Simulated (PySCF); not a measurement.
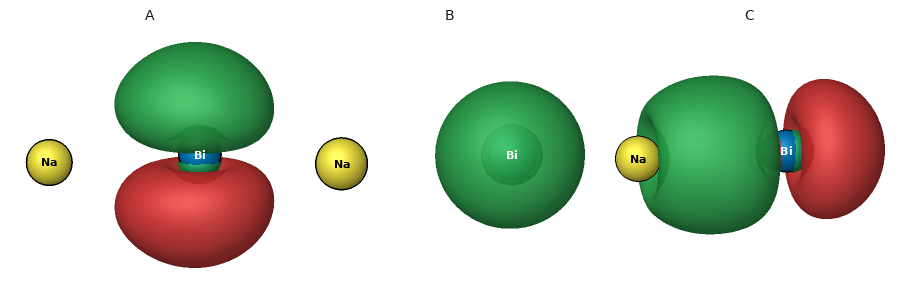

NaBi (charge +1, quartet). Three frontier β-spin orbitals, each drawn at the value that holds 80 % of its norm (green and red are the two phases), in no order; of a degenerate pair one member is drawn.

Core potentials replace the inner electrons of Bi.

Theory: PBE0/def2-SVPD, non-relativistic Hamiltonian with scalar-relativistic core potentials where named, at a bond length of 3.440 Å (PySCF 2.14.0).

Question: Label each orbital by symmetry, say whether it is occupied, and order them by energy.

Answer: Orbital B: σ, occupied in this spin, −18.61 eV; almost wholly on Bi.
Orbital C: σ, empty in this spin, −7.54 eV; mainly on Bi (65 %).
Orbital A: π, empty in this spin, −6.59 eV; mainly on Bi (95 %).
